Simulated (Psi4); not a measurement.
# Run report: GeH2O2, single-point calculation

The run: single-point calculation of GeH2O2, SMILES [OH][Ge][OH]. Method and program: M06-2X/aug-cc-pVDZ, RKS (Psi4 1.11).

The geometry comes from this level: PBE0-D4/def2-TZVP.

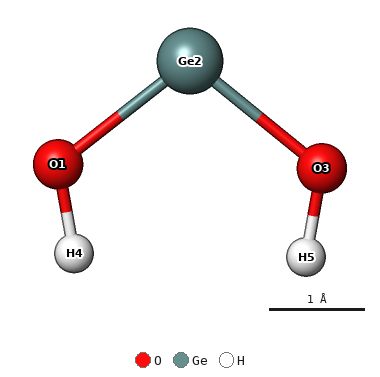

*The input geometry (ball-and-stick view, seen at an oblique angle; atoms are numbered from 1 in the order of the input). Sticks mark near contacts.*

Bond lengths as drawn: Ge–O 1.79 Å and H–O 0.96 Å.

## The input (input.inp)
```
memory 1.6 GB

molecule molecule1 {
  0 1
  O     -1.341000    -0.099500    -0.377400
  Ge    -0.316400    -0.895800     0.855300
  O      1.281900    -0.142300     0.570200
  H     -0.940900     0.550800    -0.961500
  H      1.366400     0.513200    -0.127900
  symmetry c1
}

set {
  puream               true
  scf_type             pk
  dft_radial_points    99
  dft_spherical_points 590
}

E = energy("m06-2x/aug-cc-pVDZ")
print_variables()
```

Machine: 1 thread of AMD EPYC (Zen 3), 24 GiB of memory available, shared host.

Run as:
```bash
psi4 -n 1 input.inp input.out
```

## Output
```
Psi4 1.11 release

   => Loading Basis Set <=

    Name: AUG-CC-PVDZ
    Role: ORBITAL
    Keyword: BASIS

         ---------------------------------------------------------
                                   SCF
                              RKS Reference
                        1 Threads,   1525 MiB Core
         ---------------------------------------------------------

  ==> Geometry <==

    Molecular point group: c1
    Full point group: C1

    Geometry (in Angstrom), charge = 0, multiplicity = 1:

       Center              X                  Y                   Z               Mass
    ------------   -----------------  -----------------  -----------------  -----------------
         O           -1.119505781643     0.539951248061    -0.981612898473    15.994914619570
         GE          -0.094905781643    -0.256348751939     0.251087101527    73.921177761000
         O            1.503394218357     0.497151248061    -0.034012898473    15.994914619570
         H           -0.719405781643     1.190251248061    -1.565712898473     1.007825032230
         H            1.587894218357     1.152651248061    -0.732112898473     1.007825032230

  Running in c1 symmetry.

  Rotational constants: A =      0.49551  B =      0.25836  C =      0.16982 [cm^-1]
  Rotational constants: A =  14855.11766  B =   7745.41471  C =   5090.98860 [MHz]
  Nuclear repulsion =  189.662083617986980

  Charge       = 0
  Multiplicity = 1
  Electrons    = 50
  Nalpha       = 25
  Nbeta        = 25

  ==> Algorithm <==

  SCF Algorithm Type is PK.
  DIIS enabled.
  MOM disabled.
  Fractional occupation disabled.
  Guess Type is SAD.
  Energy threshold   = 1.00e-06
  Density threshold  = 1.00e-06
  Integral threshold = 1.00e-12

  ==> Primary Basis <==

  Basis Set: AUG-CC-PVDZ
    Blend: AUG-CC-PVDZ
    Number of shells: 42
    Number of basis functions: 100
    Number of Cartesian functions: 107
    Spherical Harmonics?: true
    Max angular momentum: 2

  ==> DFT Potential <==

   => LibXC <=

    Version 7.1.2

   => Composite Functional: M06-2X <=

    Deriv               =              1
    GGA                 =           TRUE
    Meta                =           TRUE

    Exchange Hybrid     =           TRUE
    MP2 Hybrid          =          FALSE

   => Exchange Functionals <=

    1.0000   XC_HYB_MGGA_X_M06_2X

   => Exact (HF) Exchange <=

    0.5400               HF

   => Correlation Functionals <=

    1.0000   XC_MGGA_C_M06_2X

   => LibXC Density Thresholds  <==

    XC_MGGA_C_M06_2X:  1.00E-12
    XC_HYB_MGGA_X_M06_2X:  1.00E-15

   => Molecular Quadrature <=

    Radial Scheme          =       TREUTLER
    Pruning Scheme         =           NONE
    Nuclear Scheme         =       TREUTLER

    Blocking Scheme        =         OCTREE
    BS radius alpha        =              1
    Pruning alpha          =              1
    Radial Points          =             99
    Spherical Points       =            590
    Total Points           =         283231
    Total Blocks           =           2108
    Max Points             =            256
    Max Functions          =            100
    Weights Tolerance      =       1.00E-15

  ==> Integral Setup <==

  Using in-core PK algorithm.
   Calculation information:
      Number of atoms:                   5
      Number of AO shells:              42
      Number of primitives:            157
      Number of atomic orbitals:       107
      Number of basis functions:       100

      Integral cutoff                 1.00e-12
      Number of threads:                 1

  Performing in-core PK
  Using 25507550 doubles for integral storage.
  We computed 407600 shell quartets total.
  Whereas there are 408156 unique shell quartets.

  ==> DiskJK: Disk-Based J/K Matrices <==

    J tasked:                  Yes
    K tasked:                  Yes
    wK tasked:                  No
    Memory [MiB]:              762
    Schwarz Cutoff:          1E-12

  Cached 16.7% of DFT collocation blocks in 0.311 [GiB].

  Minimum eigenvalue in the overlap matrix is 8.5799133098E-04.
  Reciprocal condition number of the overlap matrix is 1.1404486346E-04.
    Using symmetric orthogonalization.

  ==> Pre-Iterations <==

  SCF Guess: Superposition of Atomic Densities via on-the-fly atomic UHF (no occupation information).

   -------------------------
    Irrep   Nso     Nmo
   -------------------------
     A        100     100
   -------------------------
    Total     100     100
   -------------------------

  ==> Iterations <==

                        Total Energy        Delta E     RMS |[F,P]|

   @RKS iter SAD: -2224.20314044982752   -2.22420e+03   0.00000e+00
   @RKS iter   1: -2228.13988924612613   -3.93675e+00   1.13088e-02 ADIIS/DIIS
   @RKS iter   2: -2228.48262069624025   -3.42731e-01   7.02176e-03 ADIIS/DIIS
   @RKS iter   3: -2228.63624178978034   -1.53621e-01   2.38257e-03 ADIIS/DIIS
   @RKS iter   4: -2228.65642584751413   -2.01841e-02   3.31619e-04 ADIIS/DIIS
   @RKS iter   5: -2228.65690290402745   -4.77057e-04   6.01588e-05 DIIS
   @RKS iter   6: -2228.65692139427392   -1.84902e-05   6.35351e-06 DIIS
   @RKS iter   7: -2228.65692180106907   -4.06795e-07   9.46233e-07 DIIS
  Energy and wave function converged.

  ==> Post-Iterations <==

   Electrons on quadrature grid:
      Ntotal   =   49.9999984709 ; deviation = -1.529e-06

    Orbital Energies [Eh]
    ---------------------

    Doubly Occupied:

       1A   -401.080014     2A    -50.592597     3A    -45.118829
       4A    -45.117402     5A    -45.116544     6A    -19.648905
       7A    -19.648885     8A     -6.548365     9A     -4.711946
      10A     -4.708007    11A     -4.702857    12A     -1.445127
      13A     -1.441996    14A     -1.440666    15A     -1.436632
      16A     -1.432846    17A     -1.123263    18A     -1.097621
      19A     -0.634554    20A     -0.578972    21A     -0.490393
      22A     -0.429741    23A     -0.404678    24A     -0.397104
      25A     -0.330883

    Virtual:

      26A     -0.029784    27A     -0.012500    28A      0.011076
      29A      0.024092    30A      0.039346    31A      0.040314
      32A      0.063196    33A      0.091007    34A      0.104975
      35A      0.134173    36A      0.145227    37A      0.163781
      38A      0.164404    39A      0.180151    40A      0.192348
      41A      0.212285    42A      0.215045    43A      0.222557
      44A      0.252312    45A      0.282973    46A      0.291430
      47A      0.300542    48A      0.313903    49A      0.316641
      50A      0.325157    51A      0.389029    52A      0.415871
      53A      0.440899    54A      0.483424    55A      0.509903
      56A      0.540359    57A      0.559297    58A      0.611228
      59A      0.613014    60A      0.631956    61A      0.636147
      62A      0.655376    63A      0.744215    64A      0.786072
      65A      0.862519    66A      0.870173    67A      0.932833
      68A      0.951831    69A      0.986488    70A      1.026432
      71A      1.050181    72A      1.102093    73A      1.132445
      74A      1.145840    75A      1.262753    76A      1.287334
      77A      1.294974    78A      1.409152    79A      1.459154
      80A      1.485515    81A      1.834204    82A      1.877548
      83A      1.939981    84A      1.983536    85A      2.114656
      86A      2.115910    87A      2.318445    88A      2.332710
      89A      2.583766    90A      2.628194    91A      3.297199
      92A      3.337469    93A      3.341364    94A      3.360412
      95A      3.397893    96A      3.428757    97A      3.452097
      98A      3.486498    99A      3.842661   100A      3.875664

    Final Occupation by Irrep:
              A
    DOCC [    25 ]
    NA   [    25 ]
    NB   [    25 ]

  @RKS Final Energy: -2228.65692180106907

   => Energetics <=

    Nuclear Repulsion Energy =            189.6620836179869798
    One-Electron Energy =               -3480.7947064342633894
    Two-Electron Energy =                1108.3623293304292474
    DFT Exchange-Correlation Energy =     -45.8866283152215928
    Empirical Dispersion Energy =           0.0000000000000000
    VV10 Nonlocal Energy =                  0.0000000000000000
    Total Energy =                      -2228.6569218010686200

Computation Completed

Properties will be evaluated at   0.000000,   0.000000,   0.000000 [a0]

Properties computed using the SCF density matrix

 Multipole Moments:

 ------------------------------------------------------------------------------------
     Multipole            Electronic (a.u.)      Nuclear  (a.u.)        Total (a.u.)
 ------------------------------------------------------------------------------------

 L = 1.  Multiply by 2.5417464519 to convert [e a0] to [Debye]
 Dipole X            :         -1.5525690            1.7056874            0.1531185
 Dipole Y            :         -4.1927797            4.6044356            0.4116559
 Dipole Z            :          4.1073969           -4.5127509           -0.4053540
 Magnitude           :                                                    0.5976769

 ------------------------------------------------------------------------------------

	total time  =         30 seconds =       0.50 minutes

  Variable Map:
  ----------------------------------------------------------------------------
  "CURRENT ENERGY"              =>   -2228.656921801069
  "CURRENT REFERENCE ENERGY"    =>   -2228.656921801069
  "DD SOLVATION ENERGY"         =>       0.000000000000
  "DFT FUNCTIONAL TOTAL ENERGY" =>   -2228.656921801069
  "DFT TOTAL ENERGY"            =>   -2228.656921801069
  "DFT VV10 ENERGY"             =>       0.000000000000
  "DFT XC ENERGY"               =>     -45.886628315222
  "GRID ELECTRONS ALPHA"        =>      24.999999235444
  "GRID ELECTRONS BETA"         =>      24.999999235444
  "GRID ELECTRONS TOTAL"        =>      49.999998470889
  "NUCLEAR REPULSION ENERGY"    =>     189.662083617987
  "ONE-ELECTRON ENERGY"         =>   -3480.794706434263
  "PCM POLARIZATION ENERGY"     =>       0.000000000000
  "PE ENERGY"                   =>       0.000000000000
  "SCF ITERATION ENERGY"        =>   -2228.656921801069
  "SCF ITERATIONS"              =>       7.000000000000
  "SCF TOTAL ENERGY"            =>   -2228.656921801069
  "TWO-ELECTRON ENERGY"         =>    1108.362329330429
  "XC GRID RADIAL POINTS"       =>      99.000000000000
  "XC GRID SPHERICAL POINTS"    =>     590.000000000000
  "XC GRID TOTAL POINTS"        =>  283231.000000000000

  Array Variable Map:
  ----------------------------------------------------------------------------
  "CURRENT DIPOLE"              =>       0.153118481707 ... -0.405354011487 1 by 3
  "SCF DIPOLE"                  =>       0.153118481707 ... -0.405354011487 1 by 3
  "SCF TOTAL ENERGIES"          =>   -2224.203140449828 ... -2228.656921801069 1 by 8

    Psi4 run time: 0:00:30.42
```

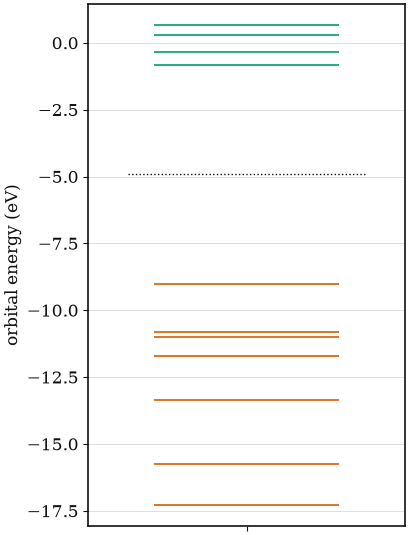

*Orbital energies near the frontier; the dotted line parts filled from empty levels, and levels within 0.02 eV of each other stand side by side.*

Highest filled −9.00 eV, lowest empty −0.81 eV, 8.19 eV apart.

## Results in brief

```csv
quantity,value
outcome,converged
total energy,−2228.656922 hartree
basis functions,100
HOMO,−9.00 eV
LUMO,−0.81 eV
dipole moment,1.52 D
wall time,32 s
peak memory,0.93 GiB
```
